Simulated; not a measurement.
**VI3 monolayer in a perpendicular field**

What dipole does a perpendicular field induce in the VI3 monolayer, and does the gap follow? A positive field points along +c.

Program: an electronic-structure code. Level of theory: plane-wave DFT, PBE-D3(BJ), built-in PAW (set soft_1); PAW set soft_1. Results are calculated unless marked as measured.

## (1) The starting structure

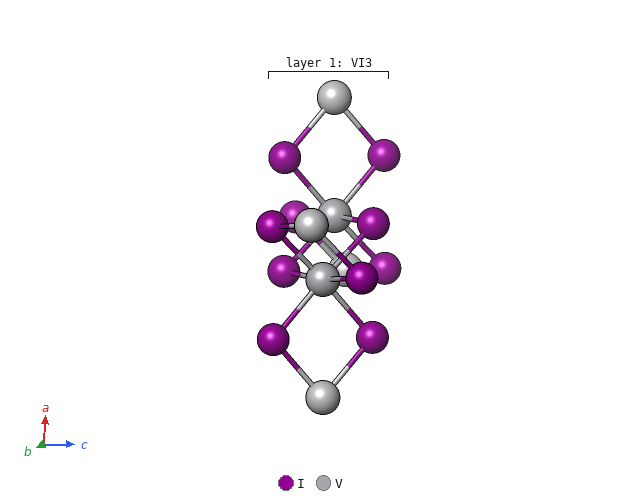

Start, viewed from the side, with the c axis across the page; iodine purple, vanadium grey. Some periodic images of atoms are drawn too.

The cell holds 8 atoms: 6 I and 2 V. Cell: a = 7.232 Å, b = 7.232 Å, c = 37.598 Å, α = 90.0°, β = 90.0°, γ = 120.0°. Vacuum lies along c.

## (2) Relaxing the slab

The starting cell is a guess, so the in-plane lattice and the atoms are relaxed first, with the slab cut off from its images along the normal.

Input file input.yaml:

```yaml
crystal:
  lattice:
    - [7.23225, 0.0, 0.0]
    - [-3.616125, 6.2633122265, 0.0]
    - [0.0, 0.0, 37.5979060012]
  atoms:
    - { symbol: I, position: [0.64, 0.0, 0.4561424245] }
    - { symbol: I, position: [0.0, 0.64, 0.4561424245] }
    - { symbol: I, position: [0.36, 0.36, 0.4561424245] }
    - { symbol: V, position: [0.3333333333, 0.6666666667, 0.5], spin: 1.0 }
    - { symbol: V, position: [0.6666666667, 0.3333333333, 0.5], spin: 1.0 }
    - { symbol: I, position: [0.36, 0.0, 0.5438575755] }
    - { symbol: I, position: [0.0, 0.36, 0.5438575755] }
    - { symbol: I, position: [0.64, 0.64, 0.5438575755] }
  periodic: [true, true, false]
magnetization:
  spin_polarized: true
kpoints:
  mp_grid: { grid: [6, 6, 1] }
hamiltonian:
  xc: pbe
  dispersion: d3bj
  pseudopotentials: { kind: paw, paw: { folder: soft_1 } }
scf:
  occupations: { method: fermi_dirac, width: 0.05 }
  convergence: { dr2_threshold: 1.0e-09 }
relax:
  f_tol: 0.004
  max_steps: 90
  cell: {}
output:
  write_potential: true
  write_density: true
  volumetric_format: npy
```

Run with:

```
dft run input.yaml --threads 4 --pin off --max-ram 6144MiB --backend cpu --events-out ev --progress --plain --runs-dir out
```

Numbers of over 12 decimals in the logs are rounded to 6 here.

What it wrote:

```text
Warning: relax.cell: scf.convergence.dr2_threshold = 1e-9 eV is looser than the 4.52400909613e-10 eV advised for a relaxation that steers and ends on the stress (1e-10 eV for each atom of the cell: 8, times the square of relax.cell.stress_2d_tol = 0.05 N/m over 13.3 Å (the atoms' height at the walk's start and 5 Å past either face), 3.760e-2 GPa, over a crystal's default 0.05). What an SCF threshold leaves in a stress goes as its square root, and in the free energy as the threshold itself, and one threshold admits the most on a small cell: [figures from the program's tests cut] Set scf.convergence.dr2_threshold to 4.52400909613e-10 eV or tighter. [rest of the remark cut]
Engine: dft, aarch64-unknown-linux-gnu
Pseudopotentials: kind: paw
Pseudopotential: I, paw, valence charge 17, recommended cutoff 420 eV (normal), soft_1/I.paw
Pseudopotential: V, paw, valence charge 13, recommended cutoff 420 eV (normal), soft_1/V.paw
Functional definition: PBE
  parameter kappa = 0.804
  parameter beta = 0.066725
  exchange = pbe_x(kappa = kappa, mu = beta*pi^2/3)
  correlation = pbe_c(beta = beta)
Crystal: 8 atoms, lattice volume = 1703.104 Å³
Basis set: ecut = 420 eV, 33185 PW (Γ), exchange–correlation on 100×100×512 points (8 copies of the dense FFT grid, shifted against one another)
Bands: 78, of which v1, the nominal top of the filled ones, is band 64 counted from 1 (63 counted from 0)
Symmetry: 12 space group operations
Space group: P-31m (ITA 162), of the structure as read, at distance tolerance 1.2e-4 Å
Magnetic group: BNS 162.73 (UNI 1303), of the structure as read, at distance tolerance 1.2e-4 Å
k-points: 7 of 36
Non-local potential: I, projectors of the file, l = 0: 2, l = 1: 2, l = 2: 2, l = 3: 1
Non-local potential: V, projectors of the file, l = 0: 3, l = 1: 2, l = 2: 3, l = 3: 1
PAW form: soft (Blöchl's): semilocal exchange-correlation on the pseudo side does not see the compensation charge
PAW one-centre angular grid: I, 590 points (default); XC on 64 Gauss nodes
PAW one-centre angular grid: V, 590 points (default); XC on 64 Gauss nodes
Initial density: superposition of atomic densities (neutral atoms: chi_scale 0, normalization atom)
Starting moments: Σ|m| = 2 μB on 2 of 8 sites
Initial wavefunctions: pseudopotential atomic-orbital guess
Functional: x = pbe(κ = 0.804, μ = 0.219515), c = pbe(β = 0.066725)
iter 1 solved again at ethr=6.34e-4 eV; its pass at ethr=3.10e-3 eV (dr2=8.12e-1 eV) is discarded
SCF iter   1: F=—  HF=-50907.340321 eV  |F-HF|=—  |Δ(HF+E_count)|=         —  Δρ=6.95e-3 (↑6.36e-3 ↓6.95e-3)  dr2=8.36e-1  dr2_m=5.09e-1  M=3.305 μB ∫|m|=3.319 μB  β_m=0.30  ethr=6.34e-4  ⟨swp⟩=3.7  Hψ=7573  notcnv=0  defer=1
Mixer restart at iter 1: flushing history
preconditioner: auto → LDOS  [metal: Δε(μ)=0.029 eV  Ē_g=7.594 eV  σ=0.050 eV  W_gap=0.14  n_scr=152 (ndim 8)  ℏωp=6.5 eV  f_vac=0.801  D(μ)=17.62/eV (n_scr^D=82)]
spin=Collinear: LDOS preconditioning applied to the charge; magnetization (m = ρ↑ − ρ↓) channel mixes plain (no charge-response kernel on spin).
SCF iter   2: F=—  HF=-50907.477154 eV  |F-HF|=—  |Δ(HF+E_count)|=   1.37e-1  Δρ=7.25e-3 (↑6.53e-3 ↓7.25e-3)  dr2=3.25e-1  dr2_m=6.57e-1  M=3.895 μB ∫|m|=3.910 μB  β_m=0.65  ethr=6.34e-4  ⟨swp⟩=4.6  Hψ=1984  notcnv=0  defer=5
SCF iter   3: F=—  HF=-50908.176665 eV  |F-HF|=—  |Δ(HF+E_count)|=   7.00e-1  Δρ=3.51e-3 (↑3.15e-3 ↓3.51e-3)  dr2=3.10e-2  dr2_m=1.65e-1  M=4.000 μB ∫|m|=4.267 μB  β_m=0.82  ethr=2.54e-4  ⟨swp⟩=6.4  Hψ=2371  notcnv=0  defer=12
SCF iter   4: F=—  HF=-50908.485140 eV  |F-HF|=—  |Δ(HF+E_count)|=         —  Δρ=3.04e-3 (↑3.04e-3 ↓2.50e-3)  dr2=1.18e-2  dr2_m=1.18e-1  M=4.000 μB ∫|m|=5.181 μB  β_m=0.82  ethr=2.43e-5  ⟨swp⟩=3.2  Hψ=2447  notcnv=0  defer=74
SCF iter   5: F=—  HF=-50908.480546 eV  |F-HF|=—  |Δ(HF+E_count)|=         —  Δρ=1.39e-3 (↑1.39e-3 ↓1.16e-3)  dr2=4.89e-3  dr2_m=2.46e-2  M=4.000 μB ∫|m|=5.360 μB  β_m=0.82  ethr=9.23e-6  ⟨swp⟩=3.1  Hψ=2090  notcnv=0  defer=74
SCF iter   6: F=—  HF=-50908.478384 eV  |F-HF|=—  |Δ(HF+E_count)|=   2.16e-3  Δρ=6.53e-4 (↑6.53e-4 ↓5.94e-4)  dr2=8.92e-4  dr2_m=5.96e-3  M=4.000 μB ∫|m|=5.404 μB  β_m=0.91  ethr=3.82e-6  ⟨swp⟩=3.3  Hψ=2318  notcnv=0  defer=74
SCF iter   7: F=—  HF=-50908.478047 eV  |F-HF|=—  |Δ(HF+E_count)|=   3.37e-4  Δρ=1.80e-4 (↑1.80e-4 ↓1.70e-4)  dr2=1.92e-4  dr2_m=4.56e-4  M=4.000 μB ∫|m|=5.422 μB  β_m=0.96  ethr=6.97e-7  ⟨swp⟩=2.9  Hψ=1972  notcnv=0  defer=74
SCF iter   8: F=—  HF=-50908.478060 eV  |F-HF|=—  |Δ(HF+E_count)|=   1.30e-5  Δρ=8.57e-5 (↑8.07e-5 ↓8.57e-5)  dr2=3.28e-5  dr2_m=1.03e-4  M=4.000 μB ∫|m|=5.419 μB  β_m=0.87  ethr=1.50e-7  ⟨swp⟩=2.9  Hψ=2244  notcnv=0  defer=74
SCF iter   9: F=—  HF=-50908.478064 eV  |F-HF|=—  |Δ(HF+E_count)|=   3.06e-6  Δρ=1.45e-5 (↑1.45e-5 ↓1.40e-5)  dr2=8.79e-7  dr2_m=3.03e-6  M=4.000 μB ∫|m|=5.417 μB  β_m=0.85  ethr=2.56e-8  ⟨swp⟩=3.0  Hψ=2401  notcnv=0  defer=74
SCF iter  10: F=—  HF=-50908.478068 eV  |F-HF|=—  |Δ(HF+E_count)|=   4.69e-6  Δρ=2.87e-6 (↑2.87e-6 ↓2.16e-6)  dr2=2.72e-7  dr2_m=5.16e-8  M=4.000 μB ∫|m|=5.417 μB  β_m=0.78  ethr=6.86e-10  ⟨swp⟩=3.4  Hψ=2477  notcnv=0  defer=74
SCF iter  11: F=—  HF=-50908.478068 eV  |F-HF|=—  |Δ(HF+E_count)|=   2.10e-7  Δρ=2.86e-6 (↑2.86e-6 ↓2.41e-6)  dr2=8.31e-9  dr2_m=1.06e-7  M=4.000 μB ∫|m|=5.416 μB  β_m=0.89  ethr=2.13e-10  ⟨swp⟩=3.2  Hψ=2494  notcnv=0  defer=74
SCF iter  12: F=—  HF=-50908.478069 eV  |F-HF|=—  |Δ(HF+E_count)|=   1.42e-7  Δρ=6.08e-7 (↑6.08e-7 ↓2.45e-7)  dr2=3.00e-9  dr2_m=2.00e-9  M=4.000 μB ∫|m|=5.416 μB  β_m=0.90  ethr=6.49e-12  ⟨swp⟩=3.0  Hψ=2320  notcnv=0  defer=74
SCF iter  13: F=—  HF=-50908.478069 eV  |F-HF|=—  |Δ(HF+E_count)|=   3.45e-8  Δρ=1.23e-7 (↑1.23e-7 ↓4.88e-8)  dr2=2.17e-10  dr2_m=6.99e-11  M=4.000 μB ∫|m|=5.416 μB  β_m=0.95  ethr=2.34e-12  ⟨swp⟩=3.0  Hψ=2355  notcnv=0  defer=74
SCF iter  14: F=-50908.478069 eV  HF=-50908.478069 eV  |F-HF|=2.72e-9  |Δ(HF+E_count)|=   1.67e-9  Δρ=5.85e-8 (↑5.85e-8 ↓2.59e-8)  dr2=2.83e-11  dr2_m=1.84e-11  M=4.000 μB ∫|m|=5.416 μB  ethr=1.00e-12  ⟨swp⟩=6.5  Hψ=6495  notcnv=0
SCF 1 converged in 14 iterations: F = -50908.478069 eV  dr2 = 2.83e-11
  greatest PAW one-centre occupation: 0.999 electrons in one spin orbital (limit 2), on the V atom at site 4 (counted from 0), in its partial waves of l = 0
relax step   1: F+E_penalty+E_count = -50908.47806859 eV  Δ(F+E_penalty+E_count) = +0.000e0 eV  max|allowed force component| = 5.762e-1 eV/Å  Δτ_max = 0.0000 Å  P = -2.322 N/m  Ω = 1703.104 Å³  fix = [c, alpha, beta]  reactions: c +0.000 N/m  (14 SCF iters, accepted)
Crystal: 8 atoms, lattice volume = 1659.591 Å³
[...]
SCF iter   3: F=—  HF=-50908.874485 eV  |F-HF|=—  |Δ(HF+E_count)|=   1.73e-7  Δρ=6.04e-6 (↑4.37e-6 ↓6.04e-6)  dr2=1.67e-6  dr2_m=4.61e-8  M=4.000 μB ∫|m|=5.039 μB  β_m=0.58  ethr=5.62e-9  ⟨swp⟩=2.4  Hψ=1433  notcnv=0
SCF iter   4: F=—  HF=-50908.874488 eV  |F-HF|=—  |Δ(HF+E_count)|=   3.00e-6  Δρ=2.45e-6 (↑2.45e-6 ↓2.31e-6)  dr2=7.38e-8  dr2_m=5.88e-8  M=4.000 μB ∫|m|=5.040 μB  β_m=0.66  ethr=1.31e-9  ⟨swp⟩=3.4  Hψ=2142  notcnv=0
SCF iter   5: F=—  HF=-50908.874489 eV  |F-HF|=—  |Δ(HF+E_count)|=   1.46e-6  Δρ=8.47e-7 (↑6.22e-7 ↓8.47e-7)  dr2=2.25e-8  dr2_m=4.49e-9  M=4.000 μB ∫|m|=5.040 μB  β_m=0.68  ethr=5.76e-11  ⟨swp⟩=3.1  Hψ=2359  notcnv=0
SCF iter   6: F=—  HF=-50908.874489 eV  |F-HF|=—  |Δ(HF+E_count)|=   1.73e-7  Δρ=1.43e-7 (↑1.43e-7 ↓1.31e-7)  dr2=9.87e-10  dr2_m=1.34e-10  M=4.000 μB ∫|m|=5.040 μB  β_m=0.67  ethr=1.76e-11  ⟨swp⟩=4.0  Hψ=2466  notcnv=0
iter 7 met the thresholds in force, and the SCF goes on: an eigenvalue changes by 2.55 meV, over its tolerance of 0.06 meV (output.eigenvalues, Limitations)
SCF iter   7: F=-50908.874489 eV  HF=-50908.874489 eV  |F-HF|=1.15e-8  |Δ(HF+E_count)|=   1.44e-9  Δρ=9.47e-8 (↑9.47e-8 ↓6.81e-8)  dr2=8.51e-10  dr2_m=1.62e-11  M=4.000 μB ∫|m|=5.040 μB  β_m=0.74  ethr=1.00e-12  ⟨swp⟩=15.1  Hψ=8712  notcnv=0
iter 8 met the thresholds in force, and the SCF goes on: an eigenvalue changes by 3.11 meV, over its tolerance of 0.05 meV (output.eigenvalues, Limitations)
SCF iter   8: F=-50908.874489 eV  HF=-50908.874489 eV  |F-HF|=3.44e-9  |Δ(HF+E_count)|=   9.10e-9  Δρ=4.37e-8 (↑4.37e-8 ↓1.52e-8)  dr2=1.82e-11  dr2_m=6.90e-12  M=4.000 μB ∫|m|=5.040 μB  β_m=1.00  ethr=1.00e-12  ⟨swp⟩=8.6  Hψ=5711  notcnv=0
Mixer restart at iter 8: flushing history
iter 9 met the thresholds in force, and the SCF goes on: an eigenvalue changes by 0.09 meV, over its tolerance of 0.05 meV (output.eigenvalues, Limitations)
SCF iter   9: F=-50908.874489 eV  HF=-50908.874489 eV  |F-HF|=1.11e-9  |Δ(HF+E_count)|=   3.65e-9  Δρ=7.32e-8 (↑7.32e-8 ↓3.14e-8)  dr2=3.28e-10  dr2_m=7.34e-12  M=4.000 μB ∫|m|=5.040 μB  β_m=1.00  ethr=1.00e-12  ⟨swp⟩=9.0  Hψ=5927  notcnv=0  κ⁻¹=1.0e0(r=1)
SCF iter  10: F=-50908.874489 eV  HF=-50908.874489 eV  |F-HF|=2.62e-10  |Δ(HF+E_count)|=  4.37e-11  Δρ=1.42e-8 (↑1.42e-8 ↓3.57e-9)  dr2=2.40e-12  dr2_m=8.43e-13  M=4.000 μB ∫|m|=5.040 μB  ethr=1.00e-12  ⟨swp⟩=6.9  Hψ=5287  notcnv=0
SCF 8 converged in 10 iterations: F = -50908.874489 eV  dr2 = 2.40e-12
relax step   8: F+E_penalty+E_count = -50908.87448923 eV  Δ(F+E_penalty+E_count) = +3.694e-3 eV  max|allowed force component| = 3.593e-4 eV/Å  Δτ_max = 0.0000 Å  P = -0.002 N/m  Ω = 1540.295 Å³  fix = [c, alpha, beta]  reactions: c -0.000 N/m  stress off target by 1.81e-3 N/m on what of the cell is left free  SCF on the basis re-selected at this cell (its energy is not comparable with the rows above)  (10 SCF iters)
basis re-selected at this cell: Δ(F+E_penalty+E_count) = +3.694e-3 eV, ΔP = +0.001 N/m vs the last step (what re-selecting the basis moved, of the pressure what is left beyond the Pulay correction that the steps carried, after the strain that the cell walked since its last selection, with what the two solves' SCF thresholds leave and, on support functions, any second-order correction that the steps lacked; it is no measure of the basis error at this ecutwfc). The dense FFT grid was sized anew with the basis: this SCF ran on 48×48×256 points, the steps before it on 50×50×256, so part of this shift can come from that change (see relax.cell in the input reference). [rest of the remark cut]
WARN: The output density's exchange-correlation potential varies sharply where the density is thin. Do not read a vacuum level from v_tot or v_xc, or from such a field of the output density. On a cell that repeats whose density bears no net charge and no dipole along the vacuum's axis use v_es (v_loc + v_h of the components); under efield.dipole_correction with no amplitude use v_es + v_field, which holds any externa [...]
SCF converged after 10 iterations
an eigenvalue changed by more than its tolerance at an iteration that met the thresholds in force, so the SCF went on 3 times, its first undamped step at iteration 8: the last check found none over its tolerance
Magnetization: 4.0000 μB (66.0000 up, 62.0000 down)
Absolute magnetization: 5.0439 μB (∫|ρ↑−ρ↓|, with the PAW one-centre terms)
Spin contamination: 0.1834 ħ² per cell (⟨S²⟩ above its minimum at these occupations)
Per-site moments (μB) at R_I (Å): [(-0.057863, 1.130577), (-0.057863, 1.130577), (-0.057863, 1.130577), (1.957340, 1.130577), (1.957340, 1.130577), (-0.057863, 1.130577), (-0.057863, 1.130577), (-0.057863, 1.130577)]
Free energy (F): -50908.874489 eV
Harris-Foulkes:  -50908.874489 eV  (|F-HF|=2.62e-10)
Internal energy: -50908.796812 eV  (E = F + TS)
E sigma→0 (E₀):  -50908.835651 eV
Entropy (-TS):   -0.077677 eV (-9.710 meV/atom)
Fermi energy:    -5.244133 eV
--- Per-component energies (eV) ---
  E_band       = -4312.845342
  E_kinetic    = 1543.580957
  E_local      = -293371.942363  (includes V_loc(G=0)·N_el)
  E_nonlocal   = 858.759449
  E_hartree    = 145003.829171
  E_xc         = -874.523316
  E_vxc        = -953.042161  (∫ρ·V_xc dr)
  E_paw        = -30955.215571  (= ΣΔE_a)
  E_vpaw       = -2397.846541  (= ΣTr[D̂ρ^β])
  E_aug_tail   = -0.012753  (compensation charges beyond the density's cutoff)
  E_ewald      = 126888.763937
  E_disp       = -2.036323  (pairwise vdW)
  E_smearing   = -0.077677  (= −TS)
  E_closure    = -0.000000  (closes the sum)
  Σ components = -50908.874489   (vs F -50908.874489, Δ=0.00e0)
--- Forces (eV/Å), atoms counted from 1 ---
  atom   1  I      0.00017605    -0.00000000    -0.00035928
  atom   2  I     -0.00008803     0.00015247    -0.00035928
  atom   3  I     -0.00008803    -0.00015247    -0.00035928
  atom   4  V      0.00000000     0.00000000    -0.00000000
  atom   5  V     -0.00000000    -0.00000000     0.00000000
  atom   6  I     -0.00017605     0.00000000     0.00035928
  atom   7  I      0.00008803    -0.00015247     0.00035928
  atom   8  I      0.00008803     0.00015247     0.00035928
  max |Σ_I F_I| component: 1.73e-18 eV/Å
--- 2D stress c σ (N/m, compression-positive) ---
       -0.001813      -0.000000      -0.000000
       -0.000000      -0.001813       0.000000
       -0.000000       0.000000      -0.000000
  P = ½ c Tr σ = -0.0018 N/m
--- Band table (eV; the first three rows and the last of 14) ---
  k-point 0 ↑: bands = [... 60 lower, -5.8976, -5.8976, -5.6730, -5.4543, -5.4514, -5.4514, -5.1939, -5.1939, ... 10 higher]
  k-point 1 ↑: bands = [... 60 lower, -6.3997, -6.0570, -5.6418, -5.4575, -5.3875, -5.3128, -5.2094, -5.1453, ... 10 higher]
  k-point 2 ↑: bands = [... 60 lower, -6.4380, -6.1752, -5.6897, -5.4689, -5.3964, -5.2959, -5.1800, -5.0732, ... 10 higher]
  k-point 6 ↓: bands = [... 60 lower, -6.4003, -6.4003, -3.7707, -3.7707, -3.6524, -3.4689, -3.2093, -3.2093, ... 10 higher]
  the weakly bound empty levels are not read free of the cell's end (no_gap_told)
--- Relaxed structure (7 steps of the walk, 7 accepted, 1 SCFs on fresh bases) ---
  F+E_penalty+E_count = -50908.87448923 eV   max|allowed force component| = 3.593e-4 eV/Å   (the final SCF, on the basis selected at the relaxed cell)
  cell:  # Å, volume = 1540.2951 Å³
    - [6.877883, 0.0, 0]
    - [-3.438942, 5.956422, 0]
    - [0, 0, 37.5979060012]
  atoms:
    - { symbol: I, position: [0.648525, 5.02000568788496e-19, 0.457725] }
    - { symbol: I, position: [0, 0.648525, 0.457725] }
    - { symbol: I, position: [0.351475, 0.351475, 0.457725] }
    - { symbol: V, position: [0.333333, 0.666667, 0.500000] }
    - { symbol: V, position: [0.666667, 0.333333, 0.500000] }
    - { symbol: I, position: [0.351475, 5.02000568788496e-19, 0.542275] }
    - { symbol: I, position: [2.7755575615628914e-17, 0.351475, 0.542275] }
    - { symbol: I, position: [0.648525, 0.648525, 0.542275] }
```

Wall time 4 min (4 threads of Arm Neoverse V2, shared host); peak memory 3.8 GiB.

The steps of the relaxation:

```
step  energy less that of the first step (eV)  largest force component (eV/Å)  volume (Å³)
   1                                   0.0000                          0.5762      1703.10
   2                                  -0.2498                          0.3846      1659.59
   3                                  -0.3554                          0.0252      1626.16
   4                                  -0.3772                          0.0409      1594.35
   5                                  -0.3988                          0.0325      1541.85
   6                                  -0.3999                          0.0134      1541.06
   7                                  -0.4001                          0.0003      1540.29
  8*                                  -0.3964                          0.0004      1540.29
```

Relaxation steps marked * repeat the geometry before them on a plane-wave basis chosen anew for their cell, so energy and pressure can jump there.

The run keeps the 12 symmetry operations that it works with, so distortions that break them were not tested.

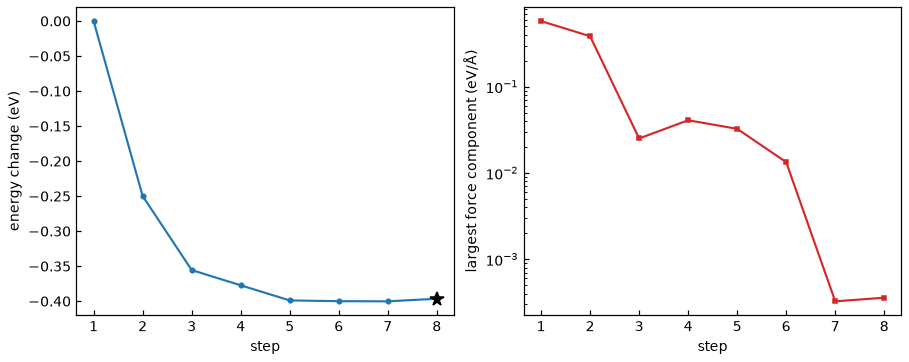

Energy and largest force along the relaxation. Stars mark steps on a basis chosen anew.

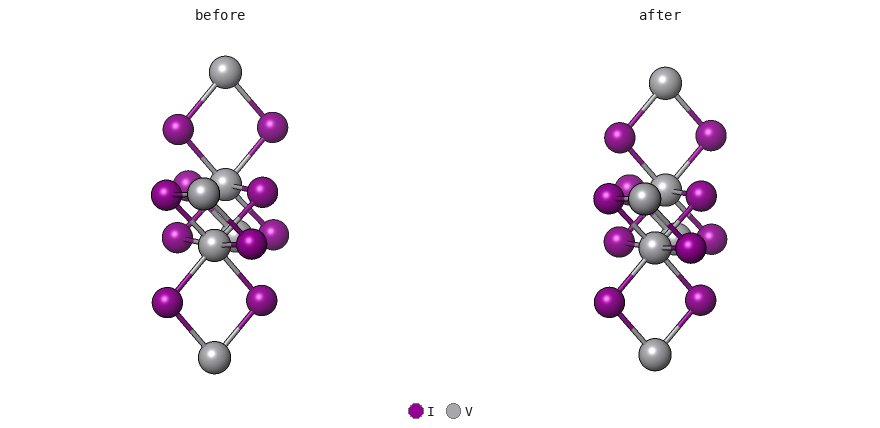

Before and after, at one scale.

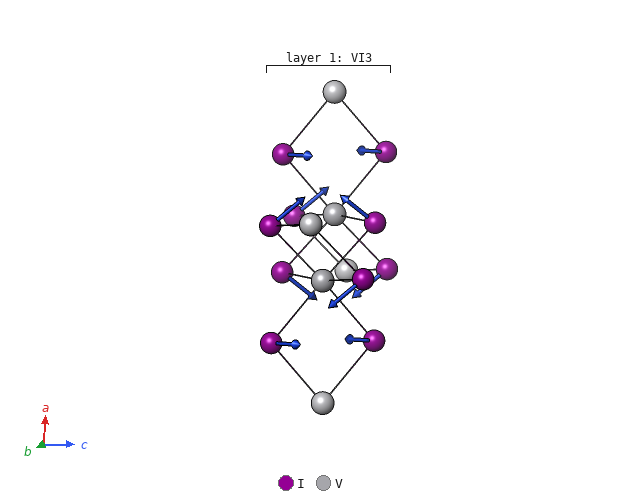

Displacements in the relaxation, exaggerated, measured against the changing cell; the longest in the cell stands for 0.08 Å. Some periodic images of atoms are drawn too.

```
cell as run  before  after  change
      a (Å)   7.232  6.878  -4.9 %
      b (Å)   7.232  6.878  -4.9 %
```

The atoms that moved most (Å, along periodic axes as changes of fractional coordinates times the final cell, across vacuum about the mean position):

```
atom      dx      dy      dz  length
  I3  -0.029  -0.051   0.060   0.084
  I2  -0.029   0.051   0.060   0.084
  I1   0.059   0.000   0.060   0.084
  I6  -0.059   0.000  -0.060   0.084
  I7   0.029  -0.051  -0.060   0.084
  I8   0.029   0.051  -0.060   0.084
```

The relaxed structure:

```cif
data_structure
_symmetry_space_group_name_H-M 'P 1'
_symmetry_Int_Tables_number 1
_cell_length_a 6.8779
_cell_length_b 6.8779
_cell_length_c 37.5979
_cell_angle_alpha 90.000
_cell_angle_beta 90.000
_cell_angle_gamma 120.000
_cell_volume 1540.30
loop_
_atom_site_label
_atom_site_type_symbol
_atom_site_fract_x
_atom_site_fract_y
_atom_site_fract_z
_atom_site_occupancy
I1 I 0.64852 0.00000 0.45773 1
I2 I 0.00000 0.64852 0.45773 1
I3 I 0.35148 0.35148 0.45773 1
V4 V 0.33333 0.66667 0.50000 1
V5 V 0.66667 0.33333 0.50000 1
I6 I 0.35148 0.00000 0.54227 1
I7 I 0.00000 0.35148 0.54227 1
I8 I 0.64852 0.64852 0.54227 1
```

Numbers from this step:

* energy at zero smearing: -50908.8357 eV
* total moment: 4.000 μB
* site moments: -0.05786, -0.05786, -0.05786, 1.957, 1.957, -0.05786, -0.05786, -0.05786 μB

Site moment by atom:

```
atom  site moment (μB)
  I1             -0.06
  I2             -0.06
  I3             -0.06
  V4              1.96
  V5              1.96
  I6             -0.06
  I7             -0.06
  I8             -0.06
```

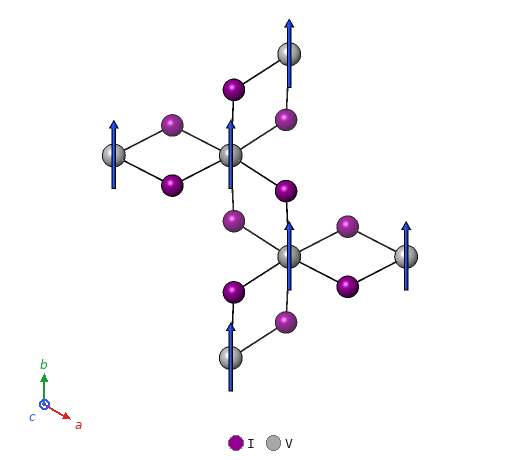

Site moment as arrows, the longest 1.96 μB. Up and down stand for the sign. Arrows give size and sign along the axis of quantisation, drawn up and down the page. Some periodic images of atoms are drawn too.

The lattice constant a goes from 7.232 to 6.878 Å.

(Part 1 of 3 ends here.)

[Logs are printed without paths, hosts, clocks, repeated set-up lines and the standing remarks that a program may print on its own settings, such as how far it seeks lower states.]

[Hosts, paths, dates, database ids (printed as entryN), source tags and the programs' standing remarks are cut or masked in the printed files.]

[Maps of the electrostatic potential energy from the program leave out the sawtooth potential of an applied field or a dipole correction, so their vacuum need not be flat; planar profiles and work functions include it.]
